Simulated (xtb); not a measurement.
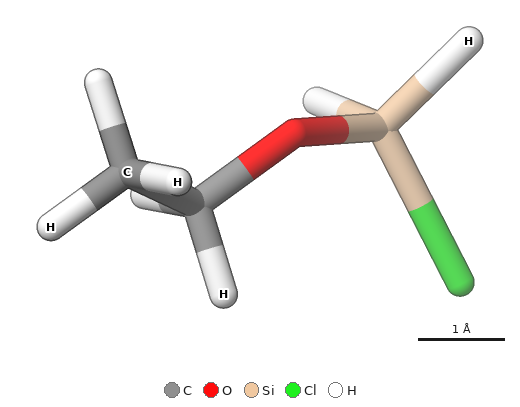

Fig. 1: The input geometry (stick view, seen at a tilt). Bond lengths as drawn: Cl–Si 2.06 Å, C–C 1.51 Å, C–H 1.09 to 1.10 Å, C–O 1.42 Å, H–Si 1.47 to 1.48 Å and O–Si 1.63 Å.

**Run report: C$_{2}$H$_{7}$ClOSi, geometry relaxation (part 1 of 5)**

System: C$_{2}$H$_{7}$ClOSi, SMILES CCO[SiH2]Cl.
Method: GFN2-xTB (xtb 6.7.1 later snapshot).

The geometry comes from this level: PBE0-D4/def2-TZVP.

### Log
```
* xtb version 6.7.1
   ID    Z sym.   atoms
    1    6 C      1, 2
    2    8 O      3
    3   14 Si     4
    4   17 Cl     5
    5    1 H      6-12

           -------------------------------------------------
          |                Calculation Setup                |
           -------------------------------------------------

          program call               : xtb mol.xyz --gfn2 -o vtight -I xtb.inp -P 1
          coordinate file            : mol.xyz
          omp threads                :                     1

           -------------------------------------------------
          |                 G F N 2 - x T B                 |
           -------------------------------------------------

      * Hamiltonian:
        H0-scaling (s, p, d)           1.850000    2.230000    2.230000
        zeta-weighting                 0.500000
      * Dispersion:
        s8                             2.700000
        a1                             0.520000
        a2                             5.000000
        s9                             5.000000
      * Repulsion:
        kExp                           1.500000    1.000000
        rExp                           1.000000
      * Coulomb:
        alpha                          2.000000
        third order                    shell-resolved
        anisotropic                    true
        a3                             3.000000
        a5                             4.000000
        cn-shift                       1.200000
        cn-exp                         4.000000
        max-rad                        5.000000

          ...................................................
          :                      SETUP                      :
          :.................................................:
          :  # basis functions                  39          :
          :  # atomic orbitals                  37          :
          :  # shells                           19          :
          :  # electrons                        32          :
          :  max. iterations                   250          :
          :  Hamiltonian                  GFN2-xTB          :
          :  restarted?                      false          :
          :  GBSA solvation                  false          :
          :  PC potential                    false          :
          :  electronic temp.          300.0000000     K    :
          :  accuracy                    1.0000000          :
          :  -> integral cutoff          0.2500000E+02      :
          :  -> integral neglect         0.1000000E-07      :
          :  -> SCF convergence          0.1000000E-05 Eh   :
          :  -> wf. convergence          0.1000000E-03 e    :
          :  Broyden damping             0.4000000          :
          :  net charge                          0          :
          :  unpaired electrons                  0          :
          ...................................................

 iter      E             dE          RMSdq      gap      omega  full diag
   1    -18.3238619 -0.183239E+02  0.636E+00    7.63       0.0  T
   2    -18.4264448 -0.102583E+00  0.321E+00    6.12       1.0  T
   3    -18.4292329 -0.278815E-02  0.211E+00    6.62       1.0  T
   4    -18.4306525 -0.141956E-02  0.726E-01    6.22       1.0  T
   5    -18.4316164 -0.963893E-03  0.500E-01    6.51       1.0  T
   6    -18.4325903 -0.973905E-03  0.124E-01    6.38       1.0  T
   7    -18.4326080 -0.177138E-04  0.748E-02    6.37       1.0  T
   8    -18.4326172 -0.922069E-05  0.395E-02    6.37       1.0  T
   9    -18.4326206 -0.341580E-05  0.266E-02    6.37       1.1  T
  10    -18.4326246 -0.397964E-05  0.102E-02    6.37       2.8  T
  11    -18.4326247 -0.124885E-06  0.588E-03    6.37       4.9  T
  12    -18.4326249 -0.123245E-06  0.183E-03    6.37      15.8  T
  13    -18.4326249  0.839616E-09  0.146E-03    6.37      19.8  T
  14    -18.4326249 -0.132320E-07  0.645E-04    6.37      44.7  T
  15    -18.4326249 -0.214723E-08  0.181E-04    6.37     159.4  T

   *** convergence criteria satisfied after 15 iterations ***

         #    Occupation            Energy/Eh            Energy/eV
      -------------------------------------------------------------
         1        2.0000           -1.0460914             -28.4656
       ...           ...                  ...                  ...
        10        2.0000           -0.4764321             -12.9644
        11        2.0000           -0.4591239             -12.4934
        12        2.0000           -0.4535487             -12.3417
        13        2.0000           -0.4475071             -12.1773
        14        2.0000           -0.4304026             -11.7119
        15        2.0000           -0.4252076             -11.5705
        16        2.0000           -0.4202883             -11.4366 (HOMO)
        17                         -0.1860685              -5.0632 (LUMO)
        18                         -0.1801061              -4.9009
        19                         -0.1488655              -4.0508
        20                         -0.0508639              -1.3841
        21                         -0.0220588              -0.6002
       ...                                ...                  ...
        37                          0.7412740              20.1711
      -------------------------------------------------------------
                  HL-Gap            0.2342198 Eh            6.3734 eV
             Fermi-level           -0.3031784 Eh           -8.2499 eV

 SCC (total)                   0 d,  0 h,  0 min,  0.012 sec
 SCC setup                      ...        0 min,  0.000 sec (  0.825%)
 Dispersion                     ...        0 min,  0.000 sec (  0.517%)
 classical contributions        ...        0 min,  0.000 sec (  0.107%)
 integral evaluation            ...        0 min,  0.001 sec ( 11.466%)
 iterations                     ...        0 min,  0.007 sec ( 62.051%)
 molecular gradient             ...        0 min,  0.003 sec ( 23.977%)
 printout                       ...        0 min,  0.000 sec (  0.835%)

         :::::::::::::::::::::::::::::::::::::::::::::::::::::
         ::                     SUMMARY                     ::
         :::::::::::::::::::::::::::::::::::::::::::::::::::::
         :: total energy             -18.293671795346 Eh    ::
         :: gradient norm              0.025254144681 Eh/a0 ::
         :: HOMO-LUMO gap              6.373445686288 eV    ::
         ::.................................................::
         :: SCC energy               -18.432617115763 Eh    ::
         :: -> isotropic ES            0.039894336794 Eh    ::
         :: -> anisotropic ES          0.002274147532 Eh    ::
         :: -> anisotropic XC          0.003434404622 Eh    ::
         :: -> dispersion             -0.007100895091 Eh    ::
         :: repulsion energy           0.138945320418 Eh    ::
         :: add. restraining           0.000000000000 Eh    ::
         :: total charge              -0.000000000000 e     ::
         :::::::::::::::::::::::::::::::::::::::::::::::::::::

      -----------------------------------------------------------
     |                   =====================                   |
     |                        A N C O P T                        |
     |                   =====================                   |
     |               Approximate Normal Coordinate               |
     |                Rational Function Optimizer                |
      -----------------------------------------------------------

          ...................................................
          :                      SETUP                      :
          :.................................................:
          :   optimization level         verytight          :
          :   max. optcycles                   240          :
          :   ANC micro-cycles                  20          :
          :   degrees of freedom                30          :
          :.................................................:
          :   RF solver                   davidson          :
          :   write xtbopt.log                true          :
          :   linear?                        false          :
          :   energy convergence         0.1000000E-06 Eh   :
          :   grad. convergence          0.2000000E-03 Eh/α :
          :   maximum RF displ.          1.0000000          :
          :   Hlow (freq-cutoff)         0.1000000E-01      :
          :   Hmax (freq-cutoff)         5.0000000          :
          :   S6 in model hess.         20.0000000          :
          ...................................................

generating ANC from exact Hessian ...
Using Lindh-Hessian (1995)
 Shifting diagonal of input Hessian by    8.3697119129429627E-003
 Lowest  eigenvalues of input Hessian
    0.000000    0.000000    0.000000    0.000000    0.000000    0.000000
    0.010000    0.013372    0.016031    0.019479    0.019948    0.024570
    0.028404    0.045375    0.048161    0.061783    0.064795    0.078881
 Highest eigenvalues
    1.056529    1.092604    1.171578    1.223713    1.294620    1.780539

........................................................................
.............................. CYCLE    1 ..............................
........................................................................

 iter      E             dE          RMSdq      gap      omega  full diag
   1    -18.4326249 -0.184326E+02  0.707E-05    6.37       0.0  T
   2    -18.4326249 -0.217071E-10  0.289E-05    6.37     999.7  T
   3    -18.4326249 -0.591527E-11  0.193E-05    6.37    1496.8  T
     SCC iter.                  ...        0 min,  0.002 sec
     gradient                   ...        0 min,  0.003 sec
 * total energy  :   -18.2936718 Eh     change       -0.2572520E-10 Eh
   gradient norm :     0.0252539 Eh/α   predicted     0.0000000E+00 (-100.00%)
   displ. norm   :     0.1783778 α      lambda       -0.2707695E-02
   maximum displ.:     0.0941486 α      in ANC's #5, #8, #7, ...

........................................................................
.............................. CYCLE    2 ..............................
........................................................................

 iter      E             dE          RMSdq      gap      omega  full diag
   1    -18.4401344 -0.184401E+02  0.474E-01    6.40       0.0  T
   2    -18.4401606 -0.261345E-04  0.300E-01    6.43       1.0  T
   3    -18.4401695 -0.898986E-05  0.678E-02    6.44       1.0  T
   4    -18.4401731 -0.355791E-05  0.352E-02    6.44       1.0  T
   5    -18.4401746 -0.151623E-05  0.276E-02    6.44       1.0  T
   6    -18.4401763 -0.168388E-05  0.176E-02    6.44       1.6  T
   7    -18.4401773 -0.102638E-05  0.933E-03    6.44       3.1  T
   8    -18.4401778 -0.435515E-06  0.345E-03    6.44       8.4  T
   9    -18.4401778 -0.499203E-07  0.174E-03    6.44      16.6  T
  10    -18.4401778 -0.596476E-08  0.105E-03    6.44      27.5  T
  11    -18.4401778 -0.336179E-08  0.375E-04    6.44      77.0  T
  12    -18.4401778 -0.419984E-09  0.160E-04    6.44     180.3  T
     SCC iter.                  ...        0 min,  0.005 sec
     gradient                   ...        0 min,  0.003 sec
 * total energy  :   -18.2954749 Eh     change       -0.1803062E-02 Eh
   gradient norm :     0.0094113 Eh/α   predicted    -0.1396923E-02 ( -22.52%)
   displ. norm   :     0.1848538 α      lambda       -0.8190806E-03
   maximum displ.:     0.1083777 α      in ANC's #5, #3, #8, ...

........................................................................
.............................. CYCLE    3 ..............................
........................................................................

 iter      E             dE          RMSdq      gap      omega  full diag
   1    -18.4436798 -0.184437E+02  0.367E-01    6.44       0.0  T
   2    -18.4436877 -0.794563E-05  0.247E-01    6.46       1.0  T
   3    -18.4436848  0.289860E-05  0.415E-02    6.45       1.0  T
   4    -18.4436916 -0.671007E-05  0.221E-02    6.46       1.3  T
   5    -18.4436919 -0.353892E-06  0.123E-02    6.46       2.3  T
   6    -18.4436920 -0.436863E-07  0.411E-03    6.46       7.0  T
   7    -18.4436920 -0.176756E-07  0.213E-03    6.46      13.6  T
   8    -18.4436920 -0.153814E-07  0.108E-03    6.46      26.8  T
   9    -18.4436920 -0.647258E-08  0.705E-04    6.46      41.0  T
  10    -18.4436920 -0.103490E-08  0.500E-04    6.46      57.7  T
     SCC iter.                  ...        0 min,  0.004 sec
     gradient                   ...        0 min,  0.003 sec
 * total energy  :   -18.2960080 Eh     change       -0.5331474E-03 Eh
   gradient norm :     0.0058340 Eh/α   predicted    -0.4235347E-03 ( -20.56%)
   displ. norm   :     0.1738180 α      lambda       -0.3274719E-03
   maximum displ.:     0.1240395 α      in ANC's #3, #5, #6, ...

........................................................................
.............................. CYCLE    4 ..............................
........................................................................

 iter      E             dE          RMSdq      gap      omega  full diag
   1    -18.4441270 -0.184441E+02  0.232E-01    6.43       0.0  T
   2    -18.4441304 -0.332812E-05  0.156E-01    6.43       1.0  T
   3    -18.4441292  0.115174E-05  0.261E-02    6.42       1.1  T
   4    -18.4441321 -0.291844E-05  0.122E-02    6.43       2.4  T
   5    -18.4441323 -0.129873E-06  0.324E-03    6.43       8.9  T
   6    -18.4441323 -0.122639E-07  0.206E-03    6.43      14.0  T
   7    -18.4441323 -0.906904E-08  0.140E-03    6.43      20.6  T
   8    -18.4441323 -0.803314E-08  0.807E-04    6.43      35.8  T
   9    -18.4441323 -0.291465E-08  0.417E-04    6.43      69.2  T
     SCC iter.                  ...        0 min,  0.004 sec
     gradient                   ...        0 min,  0.003 sec
 * total energy  :   -18.2962459 Eh     change       -0.2378584E-03 Eh
   gradient norm :     0.0051553 Eh/α   predicted    -0.1686841E-03 ( -29.08%)
   displ. norm   :     0.1925473 α      lambda       -0.2419014E-03
   maximum displ.:     0.1545232 α      in ANC's #3, #5, #6, ...

........................................................................
.............................. CYCLE    5 ..............................
........................................................................

 iter      E             dE          RMSdq      gap      omega  full diag
   1    -18.4438518 -0.184439E+02  0.213E-01    6.41       0.0  T
   2    -18.4438557 -0.395331E-05  0.141E-01    6.41       1.0  T
   3    -18.4438550  0.703391E-06  0.269E-02    6.40       1.1  T
   4    -18.4438574 -0.239549E-05  0.995E-03    6.40       2.9  T
   5    -18.4438575 -0.752637E-07  0.513E-03    6.40       5.6  T
   6    -18.4438575 -0.388652E-07  0.380E-03    6.40       7.6  T
   7    -18.4438576 -0.351512E-07  0.215E-03    6.40      13.5  T
   8    -18.4438576 -0.181620E-07  0.114E-03    6.40      25.2  T
   9    -18.4438576 -0.752360E-08  0.356E-04    6.40      81.0  T
  10    -18.4438576 -0.603787E-09  0.157E-04    6.40     183.4  T
     SCC iter.                  ...        0 min,  0.004 sec
     gradient                   ...        0 min,  0.003 sec
 * total energy  :   -18.2964058 Eh     change       -0.1599428E-03 Eh
   gradient norm :     0.0037765 Eh/α   predicted    -0.1254345E-03 ( -21.58%)
   displ. norm   :     0.1111809 α      lambda       -0.9280826E-04
   maximum displ.:     0.0910837 α      in ANC's #3, #5, #6, ...

........................................................................
.............................. CYCLE    6 ..............................
........................................................................

 iter      E             dE          RMSdq      gap      omega  full diag
   1    -18.4438729 -0.184439E+02  0.136E-01    6.40       0.0  T
   2    -18.4438750 -0.210203E-05  0.959E-02    6.40       1.0  T
   3    -18.4438750  0.886933E-07  0.160E-02    6.40       1.8  T
   4    -18.4438756 -0.597097E-06  0.667E-03    6.40       4.3  T
   5    -18.4438756 -0.463682E-07  0.326E-03    6.40       8.8  T
   6    -18.4438756 -0.135735E-07  0.191E-03    6.40      15.1  T
   7    -18.4438756 -0.457820E-08  0.126E-03    6.40      22.9  T
   8    -18.4438756 -0.324010E-08  0.537E-04    6.40      53.8  T
   9    -18.4438756 -0.839513E-09  0.353E-04    6.40      81.8  T
     SCC iter.                  ...        0 min,  0.004 sec
     gradient                   ...        0 min,  0.003 sec
 * total energy  :   -18.2964694 Eh     change       -0.6357169E-04 Eh
   gradient norm :     0.0029977 Eh/α   predicted    -0.4697884E-04 ( -26.10%)
   displ. norm   :     0.0679701 α      lambda       -0.4348351E-04
   maximum displ.:     0.0520614 α      in ANC's #3, #2, #5, ...
```

Timing: the xtb run behind this (12 atoms in its input) took 0.26 s (wall time) on one thread of Arm Neoverse N1. Command: `xtb mol.xyz --gfn2 -o vtight -I xtb.inp -P 1 > xtb.out 2> xtb.err`. The host was shared with other jobs.
